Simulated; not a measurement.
## Run report: Al, single-point calculation

System: Al (R-3m, 3 atoms in the cell).
Method: DFT, PBEsol, plane waves, PAW, no spin polarisation.

The structure was built on a prototype by a generator; it need not be a known phase. Figures and captions count atoms from 1; the log counts them from 0 in places.

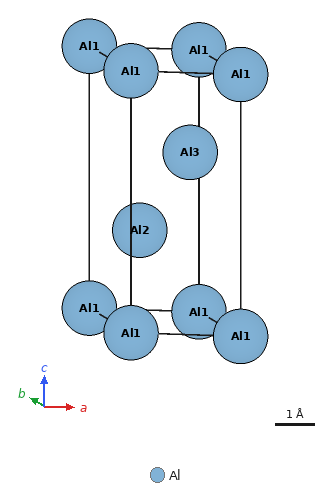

Fig. 1: The structure as given in the input (spheres-only view of the cell of the calculation, seen slightly off an axis; atoms are numbered from 1 in the order of the input).

### The input
```yaml
crystal:
  lattice:
    - [2.8436728407, 0.0, 0.0]
    - [-1.4218364203, 2.4626929201, 0.0]
    - [0.0, 0.0, 6.9344967577]
  atoms:
    - { symbol: Al, position: [0.0, 0.0, 0.0] }
    - { symbol: Al, position: [0.3333333333, 0.6666666667, 0.3333333333] }
    - { symbol: Al, position: [0.6666666667, 0.3333333333, 0.6666666667] }
basis:
  ecutwfc: 420
kpoints:
  mp_grid: { grid: [18, 18, 7] }
hamiltonian:
  xc: pbesol
scf:
  occupations: { method: gaussian, width: 0.1 }
  mixing: { algorithm: broyden, beta: 0.3, ndim: 16 }
output:
  forces: true
  eigenvalues: true
  stress: true
```

Hardware: 4 threads of Arm Neoverse V1, 24 GiB of memory available, shared host.

Command:
```bash
dft run input.yaml --threads 4 --pin off --max-ram 12288MiB --backend cpu --events-out ev --progress --plain --runs-dir out
```

### Output
```
Engine: dft, aarch64-unknown-linux-gnu
Pseudopotentials: kind: paw
Pseudopotential: Al, paw, valence charge 3, recommended cutoff 420 eV (normal), Al.paw
Functional definition: PBEsol
  exchange = pbesol_x
  correlation = pbesol_c
Crystal: 3 atoms, lattice volume = 48.563 Å³
Basis set: ecut = 420 eV, 947 PW (Γ), exchange–correlation on 40×40×96 points (8 copies of the dense FFT grid, shifted against one another)
Bands: 9, of which v1, the nominal top of the filled ones, is band 5 counted from 1 (4 counted from 0)
Symmetry: 36 space group operations
Space group: R-3m (ITA 166), of the structure as read, at distance tolerance 3.6e-5 Å
k-points: 229 of 2268
Non-local potential: Al, projectors of the file, l = 0: 2, l = 1: 2, l = 2: 1
PAW form: soft (Blöchl's): semilocal exchange-correlation on the pseudo side does not see the compensation charge
PAW frozen core: Al, regenerated for the run's functional, and the local potential with it (the file was generated under x = pbe(κ = 0.804, μ = 0.2195149727645171), c = pbe(β = 0.06672455060314922))
PAW one-centre angular grid: Al, 110 points (default); XC on 64 Gauss nodes
Initial density: superposition of atomic densities (neutral atoms: chi_scale 0, normalization atom), corrected by the library's trained network
Initial wavefunctions: pseudopotential atomic-orbital guess
Functional: x = pbesol(κ = 0.804, μ = 0.12345679012345678), c = pbesol(β = 0.046)
SCF iter   1: F=—  HF=-1573.645652 eV  |F-HF|=—  |Δ(HF+E_count)|=         —  Δρ=7.26e-4  dr2=1.16e-4  ethr=1.77e-3  ⟨swp⟩=5.7  Hψ=16164  notcnv=0
preconditioner: auto → none  [metal: Δε(μ)=0.008 eV  Ē_g=8.239 eV  σ=0.100 eV  W_gap=0.05  n_scr=4 (ndim 16)  ℏωp=16.0 eV  f_vac=0.000  D(μ)=1.44/eV (n_scr^D=4)  sad-step TF]
SCF iter   2: F=—  HF=-1573.645686 eV  |F-HF|=—  |Δ(HF+E_count)|=   3.38e-5  Δρ=5.43e-4  dr2=6.91e-5  ethr=1.29e-6  ⟨swp⟩=1.9  Hψ=4409  notcnv=0  defer=1  κ⁻¹=1.0e0(r=1)
SCF iter   3: F=—  HF=-1573.645712 eV  |F-HF|=—  |Δ(HF+E_count)|=   2.68e-5  Δρ=7.37e-5  dr2=7.24e-7  ethr=7.68e-7  ⟨swp⟩=1.0  Hψ=1933  notcnv=0  defer=1  κ⁻¹=4.6e-3(r=2)
SCF iter   4: F=—  HF=-1573.645713 eV  |F-HF|=—  |Δ(HF+E_count)|=   1.65e-7  Δρ=5.83e-5  dr2=3.62e-7  ethr=1.11e-9  ⟨swp⟩=5.5  Hψ=10695  notcnv=0  κ⁻¹=7.4e-4(r=3)
SCF iter   5: F=-1573.645713 eV  HF=-1573.645713 eV  |F-HF|=3.44e-9  |Δ(HF+E_count)|=   7.03e-7  Δρ=3.01e-6  dr2=4.53e-9  ethr=1.11e-9  ⟨swp⟩=2.7  Hψ=8334  notcnv=0
SCF 1 converged in 5 iterations: F = -1573.645713 eV  dr2 = 4.53e-9
  greatest PAW one-centre occupation: 0.449 electrons in one spin orbital (limit 2), on the Al atom at site 2 (counted from 0), in its partial waves of l = 0
SCF converged after 5 iterations
Stability not checked: this state was not tested for a lower state beside it, because the mixer in use, unlike msr1, does not test its closes by its own steps (another_mixer; see scf.mixing.algorithm and scf.lower_state_search)
Free energy (F): -1573.645713 eV
Harris-Foulkes:  -1573.645713 eV  (|F-HF|=3.44e-9)
Internal energy: -1573.638515 eV  (E = F + TS)
E sigma→0 (E₀):  -1573.642114 eV
Entropy (-TS):   -0.007198 eV (-2.399 meV/atom)
Fermi energy:    8.053612 eV
--- Per-component energies (eV) ---
  E_band       = 32.508077
  E_kinetic    = 69.349176
  E_local      = 30.173099  (includes V_loc(G=0)·N_el)
  E_nonlocal   = 31.194709
  E_hartree    = 0.320674
  E_xc         = -118.567000
  E_vxc        = -87.933631  (∫ρ·V_xc dr)
  E_paw        = -1364.212674  (= ΣΔE_a)
  E_vpaw       = -10.916693  (= ΣTr[D̂ρ^β])
  E_aug_tail   = -0.000008  (compensation charges beyond the density's cutoff)
  E_ewald      = -221.953908
  E_core_change = 0.057417  (= ΣΔE_core)
  E_smearing   = -0.007198  (= −TS)
  E_closure    = -0.000000  (closes the sum)
  Σ components = -1573.645713   (vs F -1573.645713, Δ=0.00e0)
--- Forces (eV/Å), atoms counted from 1 ---
  atom   1  Al     0.00000000    -0.00000000     0.00000000
  atom   2  Al     0.00000000     0.00000000     0.00000000
  atom   3  Al     0.00000000     0.00000000     0.00000000
  max |Σ_I F_I| component: 1.26e-27 eV/Å
--- Stress (GPa, compression-positive) ---
       -0.002749       0.000000       0.000000
        0.000000      -0.002749      -0.000000
        0.000000      -0.000000      -0.016800
  P = ⅓ Tr σ = -0.0074 GPa (-0.074 kbar)
--- Band table (eV; the first three rows and the last of 229) ---
  k-point 0: bands = ["-3.1702", "-0.1284", "-0.1284", "8.6506", "8.6506", "18.8748", "18.8748", "18.8748", "18.8748"]
  k-point 1: bands = ["-3.1075", "-0.9289", "0.7895", "7.0774", "10.3211", "18.9150", "18.9150", "18.9366", "18.9366"]
  k-point 2: bands = ["-2.9194", "-1.6099", "1.8219", "5.6074", "12.0827", "17.7747", "19.0557", "19.0557", "19.1011"]
  k-point 228: bands = ["5.1962", "5.1962", "5.1962", "5.6976", "5.6976", "5.6976", "10.7572", "10.7572", "10.7572"]
```

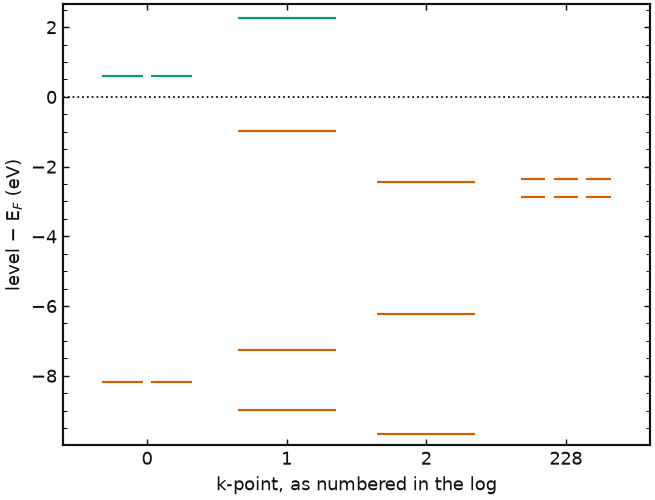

Fig. 2: Kohn–Sham levels near the Fermi level (dotted) at the few k-points that the log prints; levels within 0.02 eV of each other stand side by side. The system is metallic on the full mesh.

### Results in brief

- outcome: converged
- space group (tolerance 0.01 Å): R-3m (166)
- electrons treated: 9
- free energy: −1573.6457 eV
- Fermi energy: 8.054 eV
- gap on the k-point mesh: none (metallic)
- pressure: −0.01 GPa
- largest force (length of the vector): under 0.001 eV/Å
- wall time: 1.6 s (CPU time 5.8 s)
- peak memory: 0.38 GiB

### Remarks

Settings chosen away from the usual ones: scf.mixing.algorithm set to broyden; scf.mixing.beta set to 0.3; scf.mixing.ndim set to 16.
